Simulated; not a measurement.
## Run report: GeH$_{3}$SOF$_{3}$, nudged elastic band (part 2 of 2)

Continued. System: GeH$_{3}$SOF$_{3}$. Method: RKS PBE-D4/def2-SVP. One setting was made poor on purpose. It belongs to a series of runs on one base structure; here: band between the two ends.

Geometry of the input (Å):
```
Ge -0.0387  -0.0654  0.0792
F  0.1009  0.3239  1.7708
F  1.4194  0.2892  -0.7883
F  -1.1216  1.1833  -0.4883
O  -0.9451  -1.5343  -0.3393
H  -1.7700  -1.2323  -0.7748
S  1.6507  -2.2499  1.0829
H  0.5456  -3.0436  1.0269
H  1.3648  -1.8496  2.3526
```

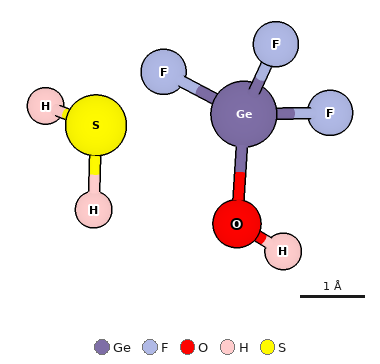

*The structure as given in the input (ball-and-stick view, seen at a tilt). Sticks mark near contacts.*

Log, continued:
```
NEB iter  49: max|band force component| = 1.147e-1 eV/Å  barrier→ = 0.6628 eV  barrier← = 0.8440 eV  CI = image 4  Δτ_max = 0.0504 Å  (173 SCF iters)
NEB iter  50: max|band force component| = 1.575e-1 eV/Å  barrier→ = 0.6628 eV  barrier← = 0.8440 eV  CI = image 4  Δτ_max = 0.0500 Å  (171 SCF iters)
NEB iter  51: max|band force component| = 1.406e-1 eV/Å  barrier→ = 0.6628 eV  barrier← = 0.8440 eV  CI = image 4  Δτ_max = 0.1001 Å  (172 SCF iters)
NEB iter  52: max|band force component| = 8.826e-2 eV/Å  barrier→ = 0.6628 eV  barrier← = 0.8440 eV  CI = image 4  Δτ_max = 0.1990 Å  (168 SCF iters)
NEB iter  53: max|band force component| = 1.691e-1 eV/Å  barrier→ = 0.6628 eV  barrier← = 0.8440 eV  CI = image 4  Δτ_max = 0.1011 Å  (180 SCF iters)
NEB iter  54: max|band force component| = 9.998e-2 eV/Å  barrier→ = 0.6628 eV  barrier← = 0.8440 eV  CI = image 4  Δτ_max = 0.0999 Å  (180 SCF iters)
NEB iter  55: max|band force component| = 1.212e-1 eV/Å  barrier→ = 0.6628 eV  barrier← = 0.8440 eV  CI = image 4  Δτ_max = 0.0501 Å  (174 SCF iters)
the calculation of the forces begins
reference -77562.16868374 eV, -2850.3571256011 hartree; 43, 43 occupied and 78, 78 virtual orbitals, 1317 factors
1317 factors; their error is unknown
mean field evaluation 2560: about -77561.4699 eV, gradient 1.6e0 eV
mean field -77561.39304322 eV, -2850.3286213378 hartree, gradient 2.6e-5 eV, S^2 0.000000; 1 other end points of the search recorded, 0 dependent functions left out
the calculation of the forces begins
reference -77561.39307425 eV, -2850.3286224784 hartree; 43, 43 occupied and 78, 78 virtual orbitals, 1317 factors
NEB iter  56: max|band force component| = 4.206e-2 eV/Å  barrier→ = 0.6628 eV  barrier← = 0.8440 eV  CI = image 4  Δτ_max = 0.0000 Å  (377 SCF iters)
```

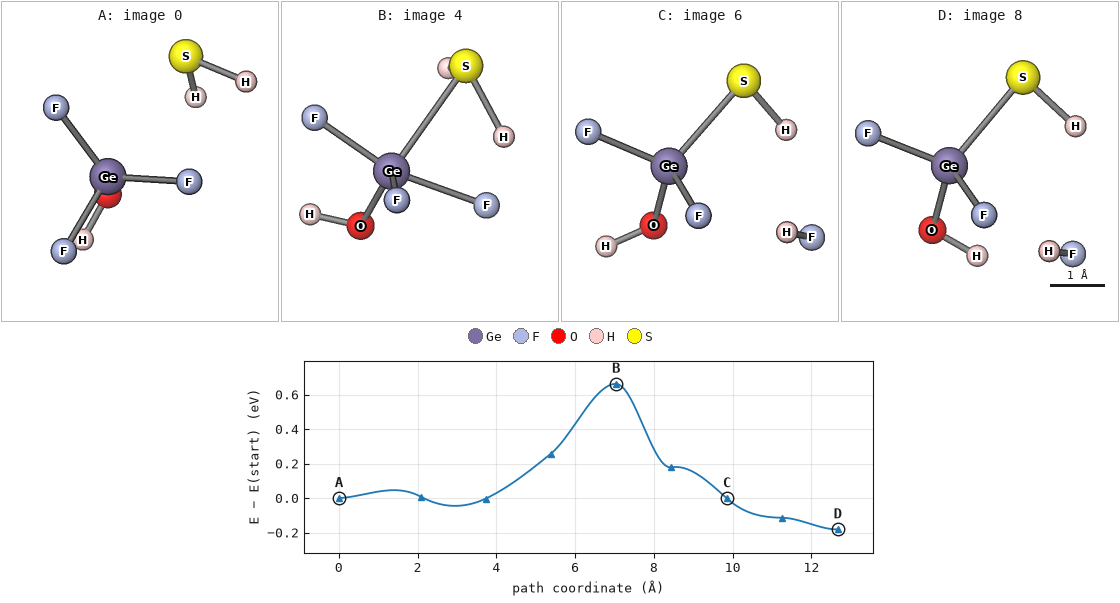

*Images of the last band (counted from 0; ball-and-stick, seen on its broad side) above the energy along the path; the line is a cubic interpolation that uses the forces.*

The highest image is number 4, 0.663 eV above the start and 0.844 eV above the end (the climbing image); the end lies 0.181 eV below the start. The path is 12.66 Å long. The band converged in 56 iterations.

```
Total energy: -77561.60528136 eV, -2850.3364209456 hartree
Atom 0 at     0.015526    -0.400931     0.109005 Å, force    -0.000014    -0.000034     0.000042 eV/Å
Atom 1 at    -0.532060    -0.407731     1.961569 Å, force     0.000056     0.000013    -0.000050 eV/Å
Atom 2 at     0.861293    -0.682820    -1.423291 Å, force     0.000002     0.000020     0.000011 eV/Å
Atom 3 at     0.166040     1.332128     0.151257 Å, force    -0.000010     0.000018    -0.000004 eV/Å
Atom 4 at    -1.498570    -1.224074    -0.309036 Å, force    -0.000009    -0.000008    -0.000004 eV/Å
Atom 5 at    -1.432264    -1.429913    -1.264471 Å, force    -0.000000    -0.000004     0.000002 eV/Å
Atom 6 at     1.796716    -1.547852     1.374535 Å, force     0.000034    -0.000032    -0.000010 eV/Å
Atom 7 at     1.210541    -2.755731     1.128040 Å, force    -0.000002     0.000007    -0.000011 eV/Å
Atom 8 at     0.618879    -1.061676     2.194193 Å, force    -0.000057     0.000020     0.000024 eV/Å
Dipole moment:     0.224289    -0.671187     0.138759 e Å
this run last wrote the band of iteration 56 to [file]
```

The last band as extended XYZ (Å, eV, eV/Å):
```
9
Properties=species:S:1:pos:R:3:forces:R:3 image=0 energy=-77562.26803
Ge   -0.0387   -0.0654    0.0792    0.0038  -0.0018  -0.0133
F     0.1009    0.3239    1.7708   -0.0047   0.0048   0.0146
F     1.4194    0.2892   -0.7883    0.0017   0.0043  -0.0018
F    -1.1216    1.1833   -0.4883   -0.0036   0.0074  -0.0024
O    -0.9451   -1.5343   -0.3393   -0.0010  -0.0246   0.0044
H    -1.7700   -1.2323   -0.7748   -0.0013   0.0145  -0.0025
S     1.6507   -2.2499    1.0829    0.0114  -0.0021  -0.0024
H     0.5456   -3.0436    1.0269   -0.0074  -0.0039   0.0017
H     1.3648   -1.8496    2.3526    0.0013   0.0015   0.0017
9
Properties=species:S:1:pos:R:3:forces:R:3 image=1 energy=-77562.25913
Ge   -0.2246    0.3332   -0.1703   -0.0022   0.0667  -0.0006
F     0.0506    0.6662    1.5126   -0.0173   0.0153  -0.0352
F     1.3310    0.3452   -0.9340   -0.0222  -0.0326   0.0052
F    -1.0989    1.6619   -0.8376   -0.0020   0.0895   0.0042
O    -1.2014   -1.0916   -0.4631   -0.1004   0.0502  -0.0455
H    -0.8114   -1.8069    0.0823    0.1508  -0.1107   0.0799
S     1.3555   -2.2924    1.2850   -0.0287  -0.0601   0.0066
H     0.9968   -3.5556    0.9225    0.0512  -0.0448   0.0245
H     0.8086   -2.4386    2.5244   -0.0292   0.0267  -0.0391
9
Properties=species:S:1:pos:R:3:forces:R:3 image=2 energy=-77562.27108
Ge   -0.2494    0.2009   -0.0213   -0.0142   0.0283  -0.0185
F    -0.1091    0.2430    1.7156    0.0294   0.0264  -0.0013
F     1.3450    0.1876   -0.6986    0.0249   0.0552   0.0441
F    -0.9460    1.7239   -0.4341   -0.0523   0.0097  -0.0140
O    -1.3071   -1.0603   -0.6252   -0.0187   0.0295  -0.0498
H    -0.7950   -1.8946   -0.6554    0.0795  -0.0546   0.0932
S     1.4740   -2.4886    1.0459   -0.0360  -0.0560  -0.0507
H     0.6545   -3.4557    1.5399   -0.0310  -0.0432   0.0458
H     1.1393   -1.6346    2.0549    0.0184   0.0046  -0.0487
9
Properties=species:S:1:pos:R:3:forces:R:3 image=3 energy=-77562.01041
Ge   -0.1714   -0.0565    0.0606   -0.0385   0.0470  -0.0292
F    -0.1557    0.0772    1.7988    0.0531   0.0760  -0.0233
F     1.1391   -0.3310   -1.0510    0.0483   0.0523   0.0632
F    -0.5420    1.5927   -0.3339   -0.1178   0.0410  -0.0768
O    -1.4577   -1.2123   -0.2848    0.0122  -0.0008   0.0227
H    -1.4397   -1.4428   -1.2342    0.0104  -0.0143  -0.0168
S     1.8301   -2.0948    1.4040    0.0066  -0.0791   0.0108
H     0.9344   -3.0809    1.1293   -0.0365  -0.0431   0.0089
H     1.0691   -1.6302    2.4330    0.0621  -0.0788   0.0405
9
Properties=species:S:1:pos:R:3:forces:R:3 image=4 energy=-77561.60525
Ge    0.0155   -0.4009    0.1090    0.0000   0.0000   0.0000
F    -0.5321   -0.4077    1.9616    0.0001   0.0000  -0.0001
F     0.8613   -0.6828   -1.4233    0.0000   0.0000   0.0000
F     0.1660    1.3321    0.1513    0.0000   0.0000   0.0000
O    -1.4986   -1.2241   -0.3090    0.0000   0.0000   0.0000
H    -1.4323   -1.4299   -1.2645    0.0000   0.0000   0.0000
S     1.7967   -1.5479    1.3745    0.0000   0.0000   0.0000
H     1.2105   -2.7557    1.1280    0.0000   0.0000   0.0000
H     0.6189   -1.0617    2.1942   -0.0001   0.0000   0.0000
9
Properties=species:S:1:pos:R:3:forces:R:3 image=5 energy=-77562.08959
Ge    0.3600   -0.5713   -0.2672   -0.0140  -0.0247   0.0218
F    -0.6096   -0.4547    2.6518    0.0106  -0.0032  -0.0358
F     0.9695   -0.4403   -1.8998   -0.0042   0.0005   0.0409
F     0.1742    1.0940    0.1898    0.0032   0.0165  -0.0089
O    -1.1341   -1.5102   -0.3392    0.0017   0.0270  -0.0071
H    -1.6184   -1.3021   -1.1632   -0.0067  -0.0137   0.0025
S     1.7942   -1.6143    1.0732   -0.0220   0.0107   0.0136
H     0.9647   -2.6996    1.0774    0.0122   0.0015  -0.0011
H     0.3056   -0.6801    2.5988    0.0192  -0.0147  -0.0260
9
Properties=species:S:1:pos:R:3:forces:R:3 image=6 energy=-77562.26934
Ge    0.4055   -0.7477   -0.2800    0.0014  -0.0506   0.0033
F    -0.3763   -0.8767    2.6218    0.0589  -0.0850  -0.0140
F     0.9462   -0.1801   -1.8357   -0.0066   0.0515   0.0103
F     0.2156    0.7611    0.6427    0.0046  -0.0846   0.0898
O    -1.1791   -1.5020   -0.4578   -0.0062   0.0010  -0.0327
H    -1.6586   -1.1135   -1.2158   -0.0084   0.0254  -0.0044
S     1.9177   -2.0307    0.6438    0.0311  -0.0932  -0.0941
H     0.9792   -2.4125    1.5584    0.0106   0.0773   0.1249
H    -0.0442   -0.0764    2.2443   -0.0853   0.1582  -0.0830
9
Properties=species:S:1:pos:R:3:forces:R:3 image=7 energy=-77562.38173
Ge    0.4063   -0.6387   -0.3995   -0.0010   0.0011  -0.0011
F    -0.3527   -1.0053    2.6068    0.0003   0.0002  -0.0004
F     1.1844    0.1455   -1.7357    0.0020   0.0017   0.0002
F     0.3327    0.6539    0.8302    0.0012  -0.0009   0.0009
O    -1.2704   -0.9207   -0.8731    0.0011   0.0034  -0.0013
H    -1.5299   -1.8402   -0.6692   -0.0001  -0.0058   0.0034
S     1.5935   -2.3065    0.3922   -0.0027  -0.0017  -0.0013
H     0.9628   -2.0831    1.5958    0.0003   0.0026   0.0002
H    -0.1205   -0.1836    2.1743   -0.0011  -0.0007  -0.0005
9
Properties=species:S:1:pos:R:3:forces:R:3 image=8 energy=-77562.44924
Ge    0.5380   -0.6497   -0.3776   -0.0249  -0.0187   0.0200
F    -0.8557   -1.1148    2.0946   -0.0037   0.0036   0.0038
F     1.1832    0.1211   -1.7854    0.0111  -0.0043   0.0120
F     0.4503    0.6316    0.8813    0.0018   0.0201  -0.0044
O    -1.1430   -1.0477   -0.7304   -0.0025  -0.0063   0.0153
H    -1.5553   -1.2833    0.1312    0.0090   0.0088  -0.0110
S     1.9220   -2.1992    0.3471    0.0281  -0.0103  -0.0271
H     1.1071   -2.3742    1.4305   -0.0165   0.0196  -0.0023
H    -0.4405   -0.2624    1.9304   -0.0025  -0.0124  -0.0064
```

Results in brief:

```tsv
quantity	value
outcome	converged
highest image above the start	0.663 eV
highest image above the end	0.844 eV
hardware	4 threads of AMD EPYC (Zen 3), 24 GiB of memory available, shared host
wall time	6.1 min (CPU time 22 min)
peak memory	0.21 GiB
```

A deliberately poor setting: spring. Whether the highest image is a saddle point, and of what order, was not checked.
